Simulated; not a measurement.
## Molecular dynamics, with input and output: CH₅B (part 4 of 4)

CH₅B; RKS PBE0/def2-SVPD. It belongs to a series of runs on one base structure; here: dynamics from the last frame of an earlier run.

Geometry of the input (Å):
```
B  0.0077  -0.0345  0.0090
C  -0.0234  -0.0475  1.5547
H  -0.9226  -0.3916  2.1512
H  0.7549  -0.7134  2.0521
H  0.2421  0.9819  2.0368
H  1.0963  0.0268  -0.5822
H  -1.1017  0.0976  -0.5570
```

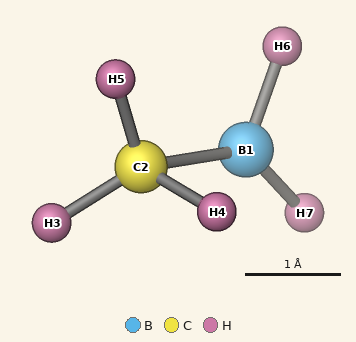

*The geometry at step 127 of the log (ball-and-stick view, seen at a tilt; atoms are numbered from 1 in the order of the input).*

Trajectory as extended XYZ, continued
```
7
Properties=species:S:1:pos:R:3:forces:R:3 step=102 time_fs=51.0 energy=-1789.98767 temperature=1730.4
B     0.0141   -0.0009    0.0359   -0.6597  -2.0025   1.0064
C    -0.0619    0.0339    1.5529   -0.2804  -0.8414  -0.1318
H    -0.9467   -0.2831    2.1057   -0.3850   0.5595   0.1346
H     0.4046   -0.9848    1.4805    0.3215  -0.2358  -0.2450
H     0.6813    0.5530    2.1103    0.4179   1.0163   0.8040
H     1.0363    0.2588   -0.4489    0.7525   0.7647  -0.9397
H    -0.7153   -0.8721   -0.4124   -0.1668   0.7392  -0.6284
7
Properties=species:S:1:pos:R:3:forces:R:3 step=104 time_fs=52.0 energy=-1789.84465 temperature=1510.8
B     0.0051    0.0017    0.0262    0.4871  -1.9990   0.8287
C    -0.0634    0.0379    1.5617   -0.8273  -0.5576  -0.7251
H    -0.9274   -0.3111    2.1303   -0.4797   0.8480   0.1985
H     0.3748   -0.9599    1.5338    0.7522  -1.2290  -0.5579
H     0.7189    0.5102    2.0902    0.5577   1.4120   1.0722
H     1.0840    0.2561   -0.4552   -0.3119   0.5680  -0.4184
H    -0.6759   -0.9003   -0.4649   -0.1782   0.9576  -0.3979
7
Properties=species:S:1:pos:R:3:forces:R:3 step=107 time_fs=53.5 energy=-1789.55916 temperature=1071.8
B    -0.0074    0.0023    0.0130    1.8304  -1.9784   0.6633
C    -0.0668    0.0433    1.5738   -0.4781  -0.1219  -0.8314
H    -0.9070   -0.3370    2.1708   -0.4721   1.2116   0.1744
H     0.3441   -0.9464    1.6033    1.0188  -1.9521  -0.8437
H     0.7838    0.4710    2.0784   -0.1651   1.2862   0.7347
H     1.1475    0.2618   -0.4710   -1.4887   0.3631   0.1463
H    -0.6202   -0.9249   -0.5499   -0.2453   1.1915  -0.0436
7
Properties=species:S:1:pos:R:3:forces:R:3 step=109 time_fs=54.5 energy=-1789.42130 temperature=858.7
B    -0.0138    0.0005    0.0050    2.3714  -1.9126   0.6630
C    -0.0696    0.0468    1.5810    0.3537  -0.4561  -0.6177
H    -0.8991   -0.3403    2.1999   -0.3885   1.3688   0.0798
H     0.3355   -0.9597    1.6399    0.8160  -1.5107  -0.9545
H     0.8262    0.4605    2.0800   -0.9353   0.9779   0.3024
H     1.1736    0.2702   -0.4804   -1.8855   0.2864   0.3602
H    -0.5860   -0.9273   -0.6077   -0.3318   1.2463   0.1669
7
Properties=species:S:1:pos:R:3:forces:R:3 step=112 time_fs=56.0 energy=-1789.33039 temperature=718.4
B    -0.0194   -0.0054   -0.0060    2.7226  -1.6574   0.8063
C    -0.0730    0.0510    1.5910    1.5104  -1.5833  -0.3172
H    -0.8939   -0.3205    2.2445   -0.2095   1.4376  -0.1357
H     0.3360   -1.0037    1.6774    0.2462  -0.1431  -1.0501
H     0.8712    0.4614    2.0866   -1.7657   0.5699  -0.2047
H     1.1787    0.2879   -0.4880   -1.9882   0.2309   0.5011
H    -0.5409   -0.9089   -0.6908   -0.5159   1.1453   0.4003
7
Properties=species:S:1:pos:R:3:forces:R:3 step=114 time_fs=57.0 energy=-1789.35685 temperature=759.5
B    -0.0201   -0.0112   -0.0123    2.6595  -1.3793   1.0008
C    -0.0739    0.0523    1.5973    1.8814  -2.2551  -0.2847
H    -0.8931   -0.2902    2.2730   -0.1035   1.3655  -0.2907
H     0.3401   -1.0368    1.6900   -0.0893   0.6637  -1.0319
H     0.8812    0.4694    2.0893   -1.9295   0.4112  -0.3718
H     1.1585    0.3025   -0.4872   -1.7574   0.2336   0.4925
H    -0.5167   -0.8827   -0.7417   -0.6612   0.9603   0.4858
7
Properties=species:S:1:pos:R:3:forces:R:3 step=117 time_fs=58.5 energy=-1789.52571 temperature=1019.2
B    -0.0169   -0.0222   -0.0202    2.0272  -0.8904   1.4663
C    -0.0725    0.0509    1.6062    1.7223  -2.8412  -0.5838
H    -0.8937   -0.2208    2.3100   -0.0257   1.0934  -0.4920
H     0.3441   -1.0730    1.6908   -0.3931   1.3558  -0.8453
H     0.8624    0.4887    2.0867   -1.5405   0.3805  -0.3611
H     1.0982    0.3288   -0.4775   -0.9157   0.3429   0.3013
H    -0.4928   -0.8270   -0.8093   -0.8746   0.5590   0.5147
7
Properties=species:S:1:pos:R:3:forces:R:3 step=119 time_fs=59.5 energy=-1789.66287 temperature=1229.8
B    -0.0124   -0.0305   -0.0238    1.2066  -0.6134   1.8738
C    -0.0698    0.0471    1.6116    1.1594  -2.9849  -1.0006
H    -0.8945   -0.1610    2.3291   -0.0322   0.8219  -0.6005
H     0.3424   -1.0819    1.6809   -0.4591   1.4660  -0.6177
H     0.8310    0.5062    2.0806   -0.8771   0.5165  -0.1918
H     1.0460    0.3503   -0.4672   -0.0188   0.5285   0.0366
H    -0.4870   -0.7827   -0.8483   -0.9789   0.2655   0.5002
7
Properties=species:S:1:pos:R:3:forces:R:3 step=122 time_fs=61.0 energy=-1789.77260 temperature=1399.8
B    -0.0039   -0.0440   -0.0260   -0.2940  -0.3356   2.3916
C    -0.0642    0.0370    1.6181   -0.1083  -2.7641  -1.7406
H    -0.8963   -0.0577    2.3466   -0.0857   0.3226  -0.7482
H     0.3318   -1.0696    1.6560   -0.3423   1.0754  -0.1389
H     0.7707    0.5425    2.0688    0.4042   0.8764   0.1633
H     0.9704    0.3929   -0.4521    1.4313   0.9306  -0.4507
H    -0.4960   -0.7122   -0.8977   -1.0052  -0.1054   0.5235
7
Properties=species:S:1:pos:R:3:forces:R:3 step=125 time_fs=62.5 energy=-1789.79398 temperature=1433.3
B     0.0040   -0.0581   -0.0235   -1.0438   0.1750   2.2347
C    -0.0588    0.0221    1.6215   -1.0512  -1.4101  -2.0511
H    -0.9000    0.0525    2.3480   -0.1169  -0.2339  -0.9000
H     0.3144   -1.0355    1.6282    0.0655  -0.0955   0.4453
H     0.7182    0.5971    2.0599    1.0793   0.8986   0.1914
H     0.9241    0.4550   -0.4462    1.8904   0.9923  -0.6019
H    -0.5263   -0.6437   -0.9356   -0.8233  -0.3264   0.6816
7
Properties=species:S:1:pos:R:3:forces:R:3 step=127 time_fs=63.5 energy=-1789.78073 temperature=1411.5
B     0.0083   -0.0674   -0.0194   -0.8452   0.8818   1.6432
C    -0.0561    0.0105    1.6218   -1.1858   0.3044  -1.8444
H    -0.9038    0.1239    2.3384   -0.1058  -0.6045  -0.9865
H     0.3030   -1.0122    1.6142    0.4482  -1.1866   0.8257
H     0.6952    0.6442    2.0563    0.8989   0.4248  -0.1035
H     0.9152    0.5082   -0.4493    1.3918   0.5804  -0.3816
H    -0.5566   -0.6016   -0.9529   -0.6021  -0.4002   0.8471
7
Properties=species:S:1:pos:R:3:forces:R:3 step=130 time_fs=65.0 energy=-1789.65625 temperature=1220.6
B     0.0134   -0.0796   -0.0106   -0.1963   2.1538   0.5328
C    -0.0538   -0.0059    1.6194   -0.8288   2.6813  -1.3503
H    -0.9114    0.2192    2.3062   -0.0894  -1.0898  -1.0156
H     0.2948   -1.0011    1.6090    0.7970  -2.1930   1.2731
H     0.6753    0.7200    2.0478    0.2765  -0.6917  -0.6324
H     0.9242    0.5962   -0.4596    0.2478  -0.4089   0.1067
H    -0.6121   -0.5458   -0.9633   -0.2068  -0.4517   1.0858
7
Properties=species:S:1:pos:R:3:forces:R:3 step=132 time_fs=66.0 energy=-1789.56312 temperature=1077.5
B     0.0165   -0.0855   -0.0040    0.1026   2.8158  -0.0495
C    -0.0532   -0.0144    1.6165   -0.2971   3.0438  -1.1710
H    -0.9175    0.2703    2.2726   -0.1302  -1.3161  -0.9261
H     0.2983   -1.0184    1.6202    0.6340  -1.7531   1.4374
H     0.6663    0.7639    2.0353   -0.0088  -1.3210  -0.8098
H     0.9349    0.6514   -0.4659   -0.3418  -0.9977   0.3417
H    -0.6520   -0.5140   -0.9575    0.0414  -0.4718   1.1772
7
Properties=species:S:1:pos:R:3:forces:R:3 step=135 time_fs=67.5 energy=-1789.50507 temperature=987.9
B     0.0213   -0.0895    0.0057    0.2638   3.3197  -0.5425
C    -0.0525   -0.0228    1.6103    0.6519   1.9181  -1.0938
H    -0.9295    0.3231    2.2063   -0.3078  -1.4513  -0.6362
H     0.3135   -1.0718    1.6626   -0.0177   0.0322   1.3740
H     0.6524    0.8051    2.0023   -0.0993  -1.7708  -0.7345
H     0.9438    0.7152   -0.4690   -0.8070  -1.5444   0.4844
H    -0.7107   -0.4747   -0.9277    0.3160  -0.5034   1.1486
7
Properties=species:S:1:pos:R:3:forces:R:3 step=137 time_fs=68.5 energy=-1789.52803 temperature=1023.7
B     0.0248   -0.0885    0.0117    0.2449   3.3546  -0.6661
C    -0.0515   -0.0264    1.6050    1.0983   0.8056  -1.0492
H    -0.9408    0.3411    2.1540   -0.4654  -1.4081  -0.3948
H     0.3244   -1.1096    1.7074   -0.4360   1.1608   1.1301
H     0.6421    0.8119    1.9713    0.0381  -1.7017  -0.4931
H     0.9407    0.7400   -0.4654   -0.8886  -1.6827   0.4639
H    -0.7464   -0.4545   -0.8941    0.4087  -0.5285   1.0092
7
Properties=species:S:1:pos:R:3:forces:R:3 step=140 time_fs=70.0 energy=-1789.67304 temperature=1247.5
B     0.0305   -0.0816    0.0195    0.0737   3.0052  -0.6354
C    -0.0483   -0.0307    1.5956    1.1516  -0.7908  -0.8936
H    -0.9666    0.3433    2.0691   -0.5883  -1.2103  -0.0909
H     0.3321   -1.1436    1.7938   -0.8187   2.1484   0.6058
H     0.6283    0.7931    1.9172    0.5041  -1.0246   0.0877
H     0.9204    0.7471   -0.4521   -0.7214  -1.5618   0.2817
H    -0.7926   -0.4338   -0.8263    0.3990  -0.5660   0.6447
7
Properties=species:S:1:pos:R:3:forces:R:3 step=142 time_fs=71.0 energy=-1789.82078 temperature=1475.0
B     0.0343   -0.0735    0.0239   -0.1794   2.4806  -0.4909
C    -0.0450   -0.0343    1.5884    0.7317  -1.6854  -0.7009
H    -0.9906    0.3300    2.0110   -0.4806  -1.0363   0.0240
H     0.3280   -1.1418    1.8594   -0.9064   2.3226   0.2377
H     0.6245    0.7673    1.8814    0.9205  -0.2673   0.5500
H     0.8980    0.7331   -0.4396   -0.3939  -1.2333   0.0417
H    -0.8186   -0.4267   -0.7729    0.3082  -0.5809   0.3383
7
Properties=species:S:1:pos:R:3:forces:R:3 step=145 time_fs=72.5 energy=-1790.01790 temperature=1778.4
B     0.0397   -0.0575    0.0299   -0.9083   1.1900  -0.0965
C    -0.0392   -0.0422    1.5767   -0.1609  -2.2127  -0.2429
H    -1.0342    0.2920    1.9245   -0.0067  -0.7309   0.0962
H     0.3057   -1.0983    1.9611   -0.8026   1.8752  -0.1958
H     0.6361    0.7261    1.8388    1.2685   0.7569   1.0945
H     0.8592    0.6917   -0.4213    0.4847  -0.3224  -0.5415
H    -0.8526   -0.4265   -0.6876    0.1252  -0.5561  -0.1140
7
Properties=species:S:1:pos:R:3:forces:R:3 step=147 time_fs=73.5 energy=-1790.07617 temperature=1868.0
B     0.0423   -0.0454    0.0337   -1.5899   0.0948   0.2262
C    -0.0353   -0.0497    1.5686   -0.4722  -1.5980   0.1146
H    -1.0640    0.2576    1.8678    0.3896  -0.4776   0.1364
H     0.2812   -1.0463    2.0271   -0.5768   1.0875  -0.2850
H     0.6585    0.7062    1.8226    0.9782   0.9344   1.1954
H     0.8379    0.6590   -0.4148    1.2331   0.4447  -1.0329
H    -0.8734   -0.4330   -0.6315    0.0380  -0.4857  -0.3547
7
Properties=species:S:1:pos:R:3:forces:R:3 step=150 time_fs=75.0 energy=-1790.01351 temperature=1772.5
B     0.0435   -0.0273    0.0399   -2.2332  -1.2049   0.4035
C    -0.0302   -0.0629    1.5566   -0.2481   0.4274   0.4537
H    -1.1009    0.1983    1.7855    0.8150  -0.0172   0.2450
H     0.2350   -0.9523    2.1218   -0.0950  -0.5504   0.0315
H     0.7071    0.6920    1.8194   -0.1427   0.4869   0.9565
H     0.8296    0.6196   -0.4246    1.8711   1.1429  -1.5008
H    -0.9040   -0.4510   -0.5542    0.0329  -0.2848  -0.5895
```

Results in brief

| quantity | value |
| --- | --- |
| outcome | finished |
| mean temperature over the second half | 1238 K |
| trajectory | 150 steps, 75 fs |
| ensemble | nve |
| temperature in the input | 2000.0 K |
| time step | 0.5 fs |
| potential energy (last step) | −1790.0135 eV |
| mean-field energy (last step) | −1790.0135 eV |
| largest force (length of the vector) (last step) | 2.657 eV/Å |
| wall time | 3.4 min |
| peak memory | 0.11 GiB |

Notes

So short a trajectory is not equilibrated.

Hardware: one thread of Arm Neoverse V1. The host was shared, and the program was a development build.
